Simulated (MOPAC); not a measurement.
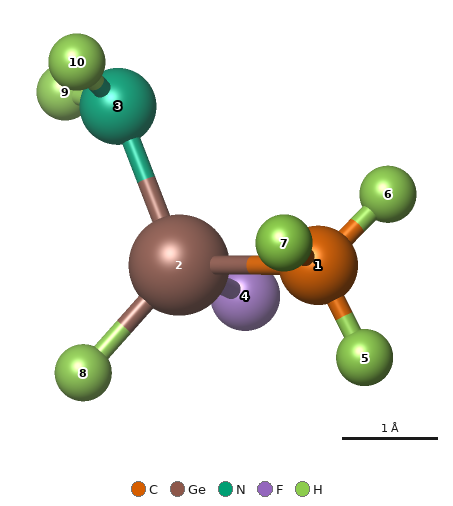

**Figure 1.** The structure as given in the input (ball-and-stick view, seen at a tilt; atoms are numbered from 1 in the order of the input). Sticks mark near contacts.

Optimise calculation, with input and output: CH6FGeN

The run: optimise calculation of CH6FGeN, multiplicity 2. Method and program: PM6-DH2, unrestricted, dispersion DH2, in an applied electric field, COSMO solvent (MOPAC 23.2.5).

The geometry comes from this level: GFN2-xTB.

## Input file (input.mop)
```
FIELD=(0.1,1.0,0.2) EPS=999 RSOLV=2.0 BFGS SHIFT=1 DOUBLET UHF ++
ITRY=61 NSPA=162 CYCLES=30 GNORM=1 PM6-DH2 THREADS=1 AUX(PRECISION=6)
PM6-DH2 optimise

C -0.936270 1 1.192160 1 -0.136220 1
Ge 0.093900 1 -0.450100 1 -0.468520 1
N 1.173150 1 -0.835810 1 0.930440 1
F -1.020860 1 -1.799800 1 -0.402960 1
H -1.694110 1 1.331920 1 -0.901660 1
H -1.428360 1 1.107240 1 0.829580 1
H -0.292460 1 2.066100 1 -0.123930 1
H 0.661060 1 -0.650360 1 -1.864060 1
H 1.536670 1 -1.777380 1 0.978290 1
H 1.907290 1 -0.183950 1 1.159030 1
```

Run as:
```bash
mopac input.mop
```

## Log
```
MOPAC v23.2.5
PM6-DH2 CALCULATION RESULTS

 *  PM6-DH2    - CORRECT DISPERSION AND HYDROGEN BOND TERMS USING PM6-DH2
 *  DOUBLET    - SPIN STATE DEFINED AS A DOUBLET
 *  FIELD      - AN EXTERNAL ELECTRIC FIELD IS TO BE USED
 *  UHF        - UNRESTRICTED HARTREE-FOCK CALCULATION
 *  EPS=999    - USE COSMO IMPLICIT SOLVATION MODEL
 *  RSOLV=  2.000
 *  NSPA=  162
 *  BFGS       - USE THE BFGS GEOMETRY OPTIMIZER
 *  THREADS=1  - MULTI-THREADING NOT USED
 *  CYCLES=    - DO A MAXIMUM OF 30 STEPS
 *  GNORM      - EXIT WHEN GRADIENT NORM DROPS BELOW 1.000
 *  SHIFT      - A DAMPING FACTOR OF    1.00 DEFINED
 *  ITRY=      - DO A MAXIMUM OF    61 ITERATIONS FOR SCF
 *  AUX        - OUTPUT AUXILIARY INFORMATION
FIELD=(0.1,1.0,0.2) EPS=999 RSOLV=2.0 BFGS SHIFT=1 DOUBLET UHF ITRY=61 NSPA=162 CYCLES=30 GNORM=1 PM6-DH2 THREADS=1 AUX(PRECISION=6)
 PM6-DH2 optimise

   ATOM   CHEMICAL          X               Y               Z
  NUMBER   SYMBOL      (ANGSTROMS)     (ANGSTROMS)     (ANGSTROMS)

     1       C         -0.93627000  *   1.19216000  *  -0.13622000  *
     2      Ge          0.09390000  *  -0.45010000  *  -0.46852000  *
     3       N          1.17315000  *  -0.83581000  *   0.93044000  *
     4       F         -1.02086000  *  -1.79980000  *  -0.40296000  *
     5       H         -1.69411000  *   1.33192000  *  -0.90166000  *
     6       H         -1.42836000  *   1.10724000  *   0.82958000  *
     7       H         -0.29246000  *   2.06610000  *  -0.12393000  *
     8       H          0.66106000  *  -0.65036000  *  -1.86406000  *
     9       H          1.53667000  *  -1.77738000  *   0.97829000  *
    10       H          1.90729000  *  -0.18395000  *   1.15903000  *

          CARTESIAN COORDINATES

    NO.       ATOM           X           Y           Z

     1         C         -0.9363      1.1922     -0.1362
     2        Ge          0.0939     -0.4501     -0.4685
     3         N          1.1731     -0.8358      0.9304
     4         F         -1.0209     -1.7998     -0.4030
     5         H         -1.6941      1.3319     -0.9017
     6         H         -1.4284      1.1072      0.8296
     7         H         -0.2925      2.0661     -0.1239
     8         H          0.6611     -0.6504     -1.8641
     9         H          1.5367     -1.7774      0.9783
    10         H          1.9073     -0.1840      1.1590

           Empirical Formula: C H6 N Ge F  =    10 atoms

      MOLECULAR POINT GROUP   :   C1

          DOUBLET SPECIFIED WITH EVEN NUMBER OF ELECTRONS, CORRECT FAULT

 *                                                                            *
 *     Error and normal termination messages reported in this calculation     *
 *                                                                            *
 * DOUBLET SPECIFIED WITH EVEN NUMBER OF ELECTRONS, CORRECT FAULT             *
 * JOB ENDED NORMALLY                                                         *
 *                                                                            *

 TOTAL JOB TIME:             0.00 SECONDS

 == MOPAC DONE ==
```

## Outcome

| quantity | value |
| --- | --- |
| outcome | refused by the program |
| hardware | 1 thread of Intel Xeon (Granite Rapids), 64 GiB of memory available, shared host |

Some settings of this run were drawn to be unusual or wrong. The program refused the input: “DOUBLET SPECIFIED WITH EVEN NUMBER OF ELECTRONS, CORRECT FAULT”
